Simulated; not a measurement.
# Geometry relaxation, with input and output: AlSiH$_{4}$ClO

System: AlSiH$_{4}$ClO.
Method: RKS r2SCAN/def2-SVP.

The input holds or restrains some coordinates. It belongs to a series of runs on one base structure; here: pulled along the bonds that form and break, towards end A. Figures and captions count atoms from 1; the log counts them from 0 in places.

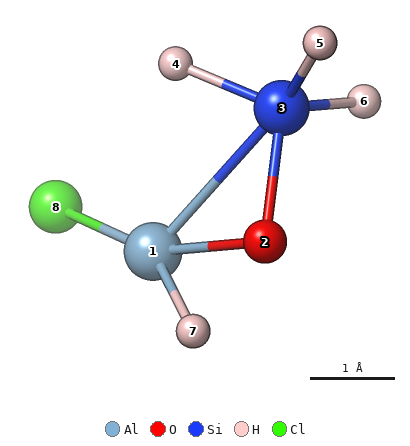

**Figure 1.** The input geometry (ball-and-stick view, seen at a tilt; atoms are numbered from 1 in the order of the input). Sticks mark near contacts. Bond lengths as drawn: Al–Cl 2.23 Å, Al–H 1.76 Å, Al–O 1.98 Å, Al–Si 2.52 Å, H–Si 1.46 Å and O–Si 1.68 Å.

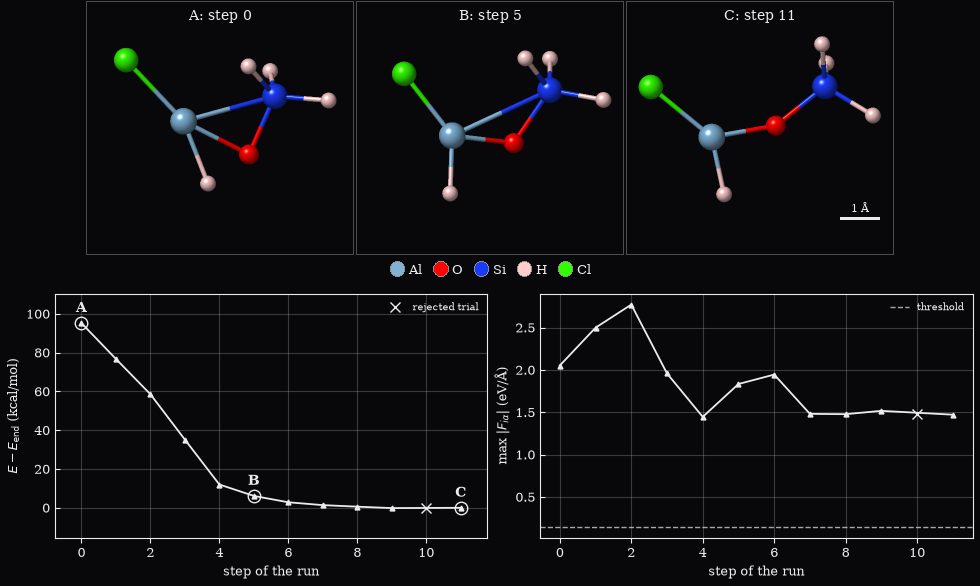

**Figure 2.** Frames of the restrained relaxation (ball-and-stick view, seen at a tilt) above the curves, on which the letters mark them (the first geometry is step 0 here and step 1 in the log).

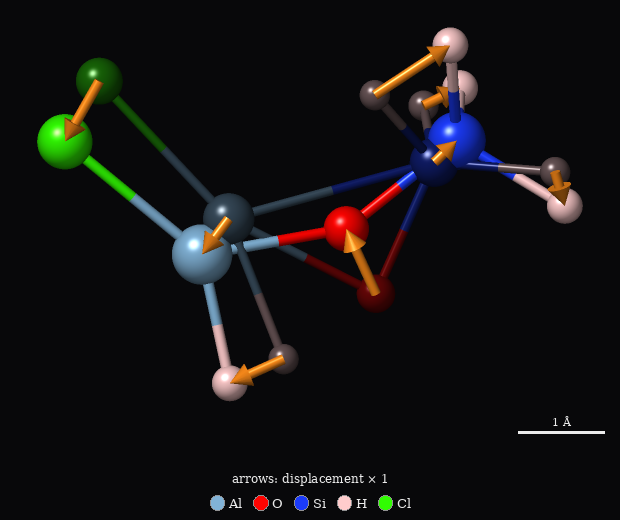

**Figure 3.** Start (faint) and end (solid) with the displacements as orange arrows, at true length (ball-and-stick view, seen at a tilt). The two geometries are laid on each other by the best rigid fit. The atom that moves furthest after the best rigid fit is H4 (1.06 Å). Largest moves by element: H 1.06 Å, O 0.86 Å, Cl 0.82 Å, Al 0.52 Å, Si 0.37 Å. Distances before and after: Al1–Si3 2.516 → 3.284 Å, Al1–O2 1.980 → 1.728 Å, Al1–H7 1.760 → 1.539 Å, Al1–Cl8 2.230 → 2.087 Å. Bonds break: Al1–Si3 (2.52 → 3.28 Å). Among the angles that change: Al1–O2–Si3 86.4° → 151.5°, O2–Al1–H7 42.8° → 87.8°, O2–Al1–Cl8 159.9° → 130.9°. Over 11 geometry steps the energy falls by 95.2 kcal/mol. Largest force component: 2.1 eV/Å at the start, 1.5 eV/Å at the end. The line search rejected the trial step at point 10 (counted from 0) and went back. (Atoms are counted from 1 in the order of the input.)

The input that produced these results follows, with the program's output.

**Input file**
```yaml
crystal:
  periodic: [false, false, false]
  atoms:
    - { symbol: Al, position_ang: [0.0, 0.0, 0.0] }
    - { symbol: O, position_ang: [1.2704, 0.0, 1.5187] }
    - { symbol: Si, position_ang: [-0.0443, -0.4067, 2.4823] }
    - { symbol: H, position_ang: [-0.9686, -1.2403, 1.7191] }
    - { symbol: H, position_ang: [0.4198, -1.1432, 3.6544] }
    - { symbol: H, position_ang: [-0.7283, 0.8095, 2.912] }
    - { symbol: H, position_ang: [1.7458, 0.0, 0.2228] }
    - { symbol: Cl, position_ang: [-1.9312, 0.0, -1.115] }
basis:
  gaussian: { orbitals: def2-SVP }
hamiltonian:
  xc: r2scan
relax:
  f_tol: 0.15
  max_steps: 25
  restrain:
    - { distance: [1, 6], at: 2.21, k: 30.0 }
    - { distance: [0, 1], at: 1.78, k: 30.0 }
    - { distance: [0, 6], at: 1.56, k: 30.0 }
```

Run as:
```bash
dft run input.yaml --threads 2 --pin off --max-ram 3072MiB --backend cpu --events-out ev --progress --plain --runs-dir out
```

**Output**
```
The last accepted step is kept in [file] (removed where the run ends without a failure and the disk answers)
Engine: dft, x86_64-unknown-linux-gnu
Functional definition: r2SCAN
  parameter k0 = 0.174
  parameter k1 = 0.065
  parameter a1 = 4.9479
  exchange = r2scan_x(k0 = k0, k1 = k1, a1 = a1)
  correlation = r2scan_c
959 factors; their error is unknown
mean field evaluation 1: about -29089.0629 eV, gradient 5.6e1 eV
mean field evaluation 2: about -28982.6079 eV, gradient 1.9e2 eV
mean field evaluation 4: about -29094.9317 eV, gradient 1.4e1 eV
mean field evaluation 8: about -29095.5806 eV, gradient 2.7e-1 eV
mean field evaluation 16: about -29095.5163 eV, gradient 1.1e-4 eV
mean field -29095.51634397 eV, -1069.2405039916 hartree, gradient 2.1e-5 eV, S^2 0.000000; 0 other end points of the search recorded, 0 dependent functions left out
the calculation of the forces begins
reference -29095.51635524 eV, -1069.2405044057 hartree; 28, 28 occupied and 60, 60 virtual orbitals, 959 factors
relax step   1: F+E_penalty+E_count = -29095.51634397 eV  Δ(F+E_penalty+E_count) = +0.000e0 eV  max|allowed force component| = 2.052e0 eV/Å  E_restraint = 11.52452962 eV  max|allowed force component, restraints' pulls added| = 2.523e1 eV/Å  Δτ_max = 0.0000 Å  (29 SCF iters, accepted)
  distance O 1 - H 6 = 1.3803 Å
  distance Al 0 - O 1 = 1.9800 Å
  distance Al 0 - H 6 = 1.7600 Å
these checks for a lower state are left out or cut short: starts, cluster_reference, orbital_swaps, neighbouring_geometries, increment
959 factors; their error is unknown
mean field -29096.31763716 eV, -1069.2699509731 hartree, gradient 8.8e-6 eV, S^2 0.000000; 0 other end points of the search recorded, 0 dependent functions left out
[... from here on the field's lines of each further geometry are left out, up to the last ...]
relax step   2: F+E_penalty+E_count = -29096.31763716 eV  Δ(F+E_penalty+E_count) = -8.013e-1 eV  max|allowed force component| = 2.499e0 eV/Å  E_restraint = 4.80899619 eV  max|allowed force component, restraints' pulls added| = 1.749e1 eV/Å  Δτ_max = 0.1949 Å  (37 SCF iters, accepted)
relax step   3: F+E_penalty+E_count = -29097.10699086 eV  Δ(F+E_penalty+E_count) = -7.894e-1 eV  max|allowed force component| = 2.772e0 eV/Å  E_restraint = 1.17354800 eV  max|allowed force component, restraints' pulls added| = 8.959e0 eV/Å  Δτ_max = 0.1949 Å  (35 SCF iters, accepted)
relax step   4: F+E_penalty+E_count = -29098.12178931 eV  Δ(F+E_penalty+E_count) = -1.015e0 eV  max|allowed force component| = 1.959e0 eV/Å  E_restraint = 0.08121643 eV  max|allowed force component, restraints' pulls added| = 2.982e0 eV/Å  Δτ_max = 0.1948 Å  (30 SCF iters, accepted)
relax step   5: F+E_penalty+E_count = -29099.12509258 eV  Δ(F+E_penalty+E_count) = -1.003e0 eV  max|allowed force component| = 1.446e0 eV/Å  E_restraint = 0.06209059 eV  max|allowed force component, restraints' pulls added| = 6.912e-1 eV/Å  Δτ_max = 0.1921 Å  (36 SCF iters, accepted)
relax step   6: F+E_penalty+E_count = -29099.38009187 eV  Δ(F+E_penalty+E_count) = -2.550e-1 eV  max|allowed force component| = 1.834e0 eV/Å  E_restraint = 0.13088219 eV  max|allowed force component, restraints' pulls added| = 5.846e-1 eV/Å  Δτ_max = 0.1706 Å  (28 SCF iters, accepted)
relax step   7: F+E_penalty+E_count = -29099.52244307 eV  Δ(F+E_penalty+E_count) = -1.424e-1 eV  max|allowed force component| = 1.946e0 eV/Å  E_restraint = 0.16115254 eV  max|allowed force component, restraints' pulls added| = 8.092e-1 eV/Å  Δτ_max = 0.1954 Å  (28 SCF iters, accepted)
relax step   8: F+E_penalty+E_count = -29099.58579863 eV  Δ(F+E_penalty+E_count) = -6.336e-2 eV  max|allowed force component| = 1.482e0 eV/Å  E_restraint = 0.11759177 eV  max|allowed force component, restraints' pulls added| = 3.863e-1 eV/Å  Δτ_max = 0.1994 Å  (28 SCF iters, accepted)
relax step   9: F+E_penalty+E_count = -29099.62052843 eV  Δ(F+E_penalty+E_count) = -3.473e-2 eV  max|allowed force component| = 1.478e0 eV/Å  E_restraint = 0.10786800 eV  max|allowed force component, restraints' pulls added| = 2.512e-1 eV/Å  Δτ_max = 0.2000 Å  (27 SCF iters, accepted)
relax step  10: F+E_penalty+E_count = -29099.65199571 eV  Δ(F+E_penalty+E_count) = -3.147e-2 eV  max|allowed force component| = 1.517e0 eV/Å  E_restraint = 0.10855380 eV  max|allowed force component, restraints' pulls added| = 1.058e-1 eV/Å  Δτ_max = 0.2000 Å  (28 SCF iters, accepted)
relax step  11: F+E_penalty+E_count = -29099.65276265 eV  Δ(F+E_penalty+E_count) = -7.669e-4 eV  max|allowed force component| = 1.481e0 eV/Å  E_restraint = 0.11048654 eV  max|allowed force component, restraints' pulls added| = 3.187e-1 eV/Å  Δτ_max = 0.1544 Å  (30 SCF iters, rejected (line search))
the calculation of the forces begins
reference -29099.64621666 eV, -1069.3922740135 hartree; 28, 28 occupied and 60, 60 virtual orbitals, 959 factors
relax step  12: F+E_penalty+E_count = -29099.64620499 eV  Δ(F+E_penalty+E_count) = +5.791e-3 eV  max|allowed force component| = 1.472e0 eV/Å  E_restraint = 0.10027632 eV  max|allowed force component, restraints' pulls added| = 8.507e-2 eV/Å  Δτ_max = 0.0753 Å  (28 SCF iters, accepted)
  distance O 1 - H 6 = 2.2696 Å
  distance Al 0 - O 1 = 1.7280 Å
  distance Al 0 - H 6 = 1.5394 Å
959 factors; their error is unknown
mean field -29099.64620499 eV, -1069.3922735849 hartree, gradient 2.4e-5 eV, S^2 0.000000; 1 other end points of the search recorded, 0 dependent functions left out
the calculation of the forces begins
reference -29099.64621666 eV, -1069.3922740135 hartree; 28, 28 occupied and 60, 60 virtual orbitals, 959 factors
Total energy: -29099.64621666 eV, -1069.3922740135 hartree
Atom 0 at     0.361656     0.094117    -0.386779 Å, force     0.681200    -0.240589     1.471959 eV/Å
Atom 1 at     0.456015    -0.194331     1.314328 Å, force    -1.306124     0.001822    -0.094680 eV/Å
Atom 2 at    -0.252310    -0.495601     2.784955 Å, force    -0.005756    -0.039668    -0.023549 eV/Å
Atom 3 at    -1.363096    -1.491874     2.656770 Å, force     0.006922     0.000747     0.008710 eV/Å
Atom 4 at     0.774845    -1.048720     3.715343 Å, force    -0.016628     0.025467     0.011344 eV/Å
Atom 5 at    -0.825737     0.756398     3.367866 Å, force     0.025919     0.003517     0.013545 eV/Å
Atom 6 at     1.900704     0.116666    -0.408235 Å, force     0.595161     0.251852    -1.409601 eV/Å
Atom 7 at    -1.288476     0.282647    -1.649949 Å, force     0.019305    -0.003148     0.022273 eV/Å
Dipole moment:    -0.049918     0.022363    -0.122457 e Å
```

**Trajectory as extended XYZ (Å, eV, eV/Å), 12 frames, from step=1 to step=12**
```
8
Properties=species:S:1:pos:R:3:forces:R:3 step=1 energy=-29095.51634
Al    0.0000    0.0000    0.0000    1.0103  -0.0031  -1.9804
O     1.2704    0.0000    1.5187   -1.5439   0.3306   0.5012
Si   -0.0443   -0.4067    2.4823    1.6662   0.3236   2.0523
H    -0.9686   -1.2403    1.7191   -0.6366  -0.3961  -0.8431
H     0.4198   -1.1432    3.6544   -0.0759  -0.4920   0.3763
H    -0.7283    0.8095    2.9120   -0.5536   0.4035   0.1157
H     1.7458    0.0000    0.2228   -0.6450  -0.2339  -1.1067
Cl   -1.9312    0.0000   -1.1150    0.7785   0.0673   0.8846
8
Properties=species:S:1:pos:R:3:forces:R:3 step=2 energy=-29096.31764
Al    0.0820   -0.0007    0.0188    1.5232  -0.0590  -0.6233
O     1.1955    0.0190    1.6117   -1.6163   0.5620  -0.5967
Si   -0.0690   -0.4149    2.5323    0.6637   0.2847   1.9267
H    -0.9758   -1.2434    1.7107   -0.5689  -0.3436  -0.6400
H     0.4192   -1.1555    3.6690   -0.1746  -0.7568   0.8541
H    -0.7409    0.8168    2.9175   -0.8598   0.3995   0.3929
H     1.7581   -0.0031    0.0283   -0.6335  -0.1723  -2.4991
Cl   -1.9056    0.0011   -1.0941    1.6662   0.0855   1.1855
8
Properties=species:S:1:pos:R:3:forces:R:3 step=3 energy=-29097.10699
Al    0.1583   -0.0011    0.0540    1.1333  -0.0326  -0.2149
O     1.1143    0.0425    1.6807    0.4627   1.1116  -2.7720
Si   -0.0856   -0.4171    2.5744   -1.4872  -0.3292   2.5239
H    -0.9833   -1.2475    1.7037   -0.3965  -0.2201  -0.3005
H     0.4149   -1.1710    3.6879   -0.1462  -0.8218   1.0300
H    -0.7601    0.8224    2.9285   -1.0222   0.3375   0.6094
H     1.7694   -0.0119   -0.1661   -0.6420  -0.1342  -2.1704
Cl   -1.8643    0.0030   -1.0688    2.0981   0.0888   1.2946
8
Properties=species:S:1:pos:R:3:forces:R:3 step=4 energy=-29098.12179
Al    0.2285   -0.0021    0.0677    0.8246   0.0519  -0.4137
O     1.0629    0.0829    1.6723    0.0620   0.6986  -1.9591
Si   -0.1134   -0.4146    2.6253   -1.1624  -0.2308   1.3630
H    -0.9989   -1.2521    1.7090   -0.1716  -0.0607   0.1597
H     0.4041   -1.2018    3.7275   -0.1034  -0.5105   0.7093
H    -0.8140    0.8268    2.9673   -0.8069   0.0997   0.6578
H     1.7653   -0.0279   -0.3602   -0.5322  -0.1277  -1.6592
Cl   -1.7709    0.0081   -1.0146    1.8901   0.0795   1.1422
8
Properties=species:S:1:pos:R:3:forces:R:3 step=5 energy=-29099.12509
Al    0.3106   -0.0109   -0.0204    1.2042   0.2360   0.0931
O     1.0111    0.1529    1.5784   -1.3494  -0.0928   0.2816
Si   -0.1366   -0.3906    2.6567   -0.3001   0.1770  -0.0357
H    -1.0458   -1.2610    1.7897    0.0275   0.0428   0.3473
H     0.3943   -1.2214    3.7591    0.0814  -0.0167   0.1586
H    -0.9354    0.7888    3.1096   -0.0950  -0.2014   0.2923
H     1.7706   -0.0731   -0.5468   -0.0445  -0.1827  -1.4459
Cl   -1.6051    0.0347   -0.9321    0.4758   0.0377   0.3088
8
Properties=species:S:1:pos:R:3:forces:R:3 step=6 energy=-29099.38009
Al    0.3605    0.0094   -0.1325    1.5903   0.2220   0.7291
O     0.9474    0.1310    1.5020   -1.8343  -0.2433   0.8061
Si   -0.1685   -0.3860    2.6616   -0.0594   0.0053  -0.0607
H    -1.1303   -1.3111    1.9292    0.1081   0.1554   0.2369
H     0.4321   -1.1734    3.7776    0.1476   0.0870  -0.0811
H    -0.9725    0.7456    3.2397    0.1410  -0.1077  -0.0715
H     1.8206   -0.0717   -0.6072    0.2229  -0.1341  -1.4670
Cl   -1.5256    0.0755   -0.9761   -0.3162   0.0153  -0.0917
8
Properties=species:S:1:pos:R:3:forces:R:3 step=7 energy=-29099.52244
Al    0.4070    0.0507   -0.2361    1.3351   0.0416   1.2765
O     0.8614    0.0524    1.4438   -1.9457  -0.2118   0.7446
Si   -0.2091   -0.4098    2.6786    0.2215  -0.0889  -0.1031
H    -1.2363   -1.3570    2.0869    0.1916   0.1497   0.1571
H     0.5138   -1.1247    3.7878   -0.0279   0.1300  -0.2443
H    -0.9745    0.7303    3.2949    0.1912  -0.0363  -0.1690
H     1.8922   -0.0343   -0.6131    0.3388  -0.0019  -1.4780
Cl   -1.4910    0.1117   -1.0485   -0.3046   0.0176  -0.1838
8
Properties=species:S:1:pos:R:3:forces:R:3 step=8 energy=-29099.58580
Al    0.3912    0.0609   -0.2838    0.9882  -0.0211   1.2545
O     0.7499   -0.0361    1.4124   -1.4544  -0.0857   0.2464
Si   -0.2174   -0.4436    2.7147   -0.0758  -0.0044   0.0671
H    -1.2817   -1.3940    2.2351    0.0350   0.0553   0.1270
H     0.5671   -1.1090    3.7985    0.0519   0.0192  -0.1150
H    -0.8928    0.7543    3.3162    0.0598  -0.0516  -0.0898
H     1.9050    0.0443   -0.5563    0.3799   0.0947  -1.4817
Cl   -1.4578    0.1426   -1.2427    0.0154  -0.0064  -0.0085
8
Properties=species:S:1:pos:R:3:forces:R:3 step=9 energy=-29099.62053
Al    0.3791    0.1086   -0.3255    0.9569  -0.2876   1.3689
O     0.6483   -0.1035    1.3752   -1.4779   0.0285   0.1456
Si   -0.2349   -0.4678    2.7459    0.0644  -0.0512   0.0094
H    -1.3092   -1.4628    2.4148    0.0198   0.0510   0.0419
H     0.6517   -1.0636    3.7899    0.0175   0.0224  -0.0711
H    -0.8838    0.7481    3.3297    0.0142   0.0003  -0.0523
H     1.9050    0.0404   -0.5205    0.4396   0.2003  -1.4405
Cl   -1.3925    0.2200   -1.4152   -0.0346   0.0363  -0.0018
8
Properties=species:S:1:pos:R:3:forces:R:3 step=10 energy=-29099.65200
Al    0.3748    0.0956   -0.3817    0.6994  -0.2437   1.5173
O     0.4885   -0.1760    1.3213   -1.2566  -0.0243  -0.0474
Si   -0.2489   -0.4928    2.7756   -0.1058   0.0125  -0.0968
H    -1.3568   -1.4897    2.6072    0.0313   0.0261   0.0256
H     0.7456   -1.0494    3.7318    0.0564  -0.0105   0.0361
H    -0.8341    0.7573    3.3514    0.0125  -0.0078   0.0227
H     1.9140    0.1055   -0.4286    0.5591   0.2392  -1.4222
Cl   -1.3195    0.2688   -1.5828    0.0037   0.0084  -0.0353
8
Properties=species:S:1:pos:R:3:forces:R:3 step=11 energy=-29099.65276 accepted=F
Al    0.3533    0.0901   -0.4019    0.6603  -0.2202   1.4812
O     0.4146   -0.2109    1.3014   -1.3625  -0.0170  -0.1631
Si   -0.2627   -0.5052    2.7889    0.0688  -0.0051   0.0799
H    -1.3751   -1.5112    2.7106    0.0690   0.0764  -0.0221
H     0.7920   -1.0260    3.7087   -0.0158  -0.0497  -0.0366
H    -0.7975    0.7512    3.4023   -0.0447  -0.0081  -0.0785
H     1.8968    0.1300   -0.3951    0.5382   0.2503  -1.3686
Cl   -1.2578    0.3011   -1.7206    0.0869  -0.0265   0.1078
8
Properties=species:S:1:pos:R:3:forces:R:3 step=12 energy=-29099.64621
Al    0.3617    0.0941   -0.3868    0.6812  -0.2406   1.4720
O     0.4560   -0.1943    1.3143   -1.3061   0.0018  -0.0947
Si   -0.2523   -0.4956    2.7850   -0.0058  -0.0397  -0.0235
H    -1.3631   -1.4919    2.6568    0.0069   0.0007   0.0087
H     0.7748   -1.0487    3.7153   -0.0166   0.0255   0.0113
H    -0.8257    0.7564    3.3679    0.0259   0.0035   0.0135
H     1.9007    0.1167   -0.4082    0.5952   0.2519  -1.4096
Cl   -1.2885    0.2826   -1.6499    0.0193  -0.0031   0.0223
```

**Key numbers**

| quantity | value |
| --- | --- |
| outcome | converged under the restraints of the input |
| total energy | −29099.6462 eV |
| mean-field energy | −29099.6462 eV |
| largest force (length of the vector) at the end, held atoms and coordinates included | 1.640 eV/Å |
| hardware | 2 threads of Intel Xeon (Granite Rapids), 32 GiB of memory available, shared host |
| wall time | 20 s (CPU time 39 s) |
| peak memory | 0.18 GiB |
